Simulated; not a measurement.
# Into the barrier: W/ZnO/W

The density of states of W/ZnO/W, layer by layer along the current (PBE). Dotted lines bound the barrier, the dashed one is the Fermi level; the scale's end colour stands for higher values too. The parts are W bcc (001), ZnO zinc blende (001) and W bcc (001). To fit on one net, parts of the stack are strained in the plane by up to 3.2 %. Spin–orbit coupling is left out. The barrier's end planes leave it with Zn₅O₄ in the cell rather than whole units of ZnO. The stack stands between vacuum, so its outermost layers are free surfaces.

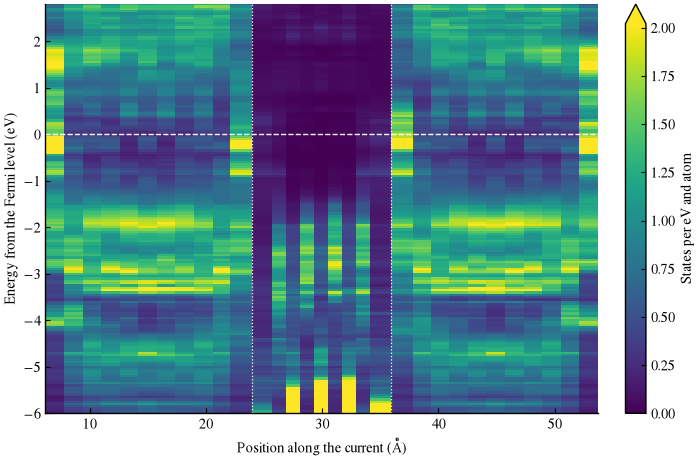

Within 0.15 eV of the Fermi level the layers inside the left electrode have 0.26 to 0.46 states per eV and atom and those inside the right one 0.23 to 0.47; the barrier's first layer has 0.14 (Zn), its last one 0.22 (Zn), and those between them 0.0085 to 0.12 (O) and 0.0025 to 0.0096 (Zn). States of a metal reach a little way into an insulator beside it; here few of them are left in the middle. Only some of the empty bands were computed, so the map stops below the last of them and may lack states near its top.

Cost of the run (SCF, transmission and DOS, PBE, Zn5W22O4, 31 atoms, k-mesh 8×8×1, cutoff 420 eV): 8.3 min of wall time on 4 threads of Arm Neoverse V1, shared host.
